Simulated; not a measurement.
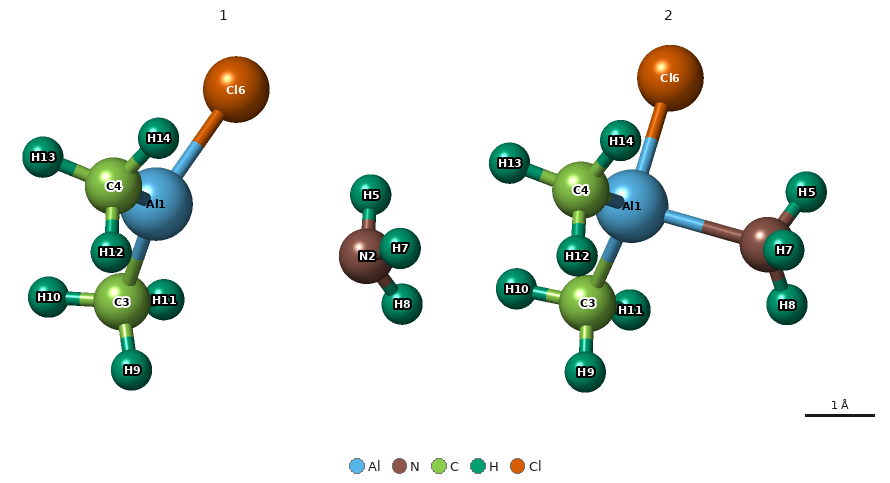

Two geometries of C2H9AlClN, drawn at one scale. One is the start of a relaxation, the other its converged end. A ball-and-stick model, seen from a free direction.

Level of theory: RKS PBE-D4/def2-SVP. Settings: no spin polarisation; force threshold 0.03 eV/Å; at most 50 steps.

**Which of the two is the end point?**

Structure 2 is the relaxed one. The run was meant to prepare an end point of a later path (reaction) calculation, from a guessed geometry; whether the relaxed structure still is that end point isn't judged here. The energy falls by 89.6 kJ/mol in 9 geometry steps. Largest force component: 0.93 eV/Å at the start, 0.0046 eV/Å at the end. The largest move after the best rigid fit is that of H7, 0.90 Å. Largest moves by element: H 0.90 Å, N 0.67 Å, Al 0.45 Å, C 0.33 Å, Cl 0.25 Å. Near-neighbour distances that change, for instance: Al1–N2 3.199 → 2.088 Å, Al1–Cl6 2.212 → 2.190 Å, Al1–C3 1.954 → 1.974 Å, N2–H5 1.027 → 1.032 Å. New bonds form, among them: Al1–N2 (3.20 → 2.09 Å). Among the angles between lasting bonds that change: C3–Al1–C4 127.9° → 121.9°, Al1–C3–H9 110.3° → 112.6°.

Limits of the set-up: the start holds two separate molecules, 2.6 Å apart at their closest, whose relative position is a soft coordinate.

Run time: the PBE-D4/def2-SVP relaxation behind this (14 atoms in its input) needed 26 s (wall time) on 4 threads of Arm Neoverse N1, with a peak memory of 0.18 GiB. Launch command: `dft run input.yaml --threads 4 --pin off --max-ram 5120MiB --backend cpu --events-out ev --progress --plain --runs-dir out`. The host was shared, so the time is rough. The program was a development build.
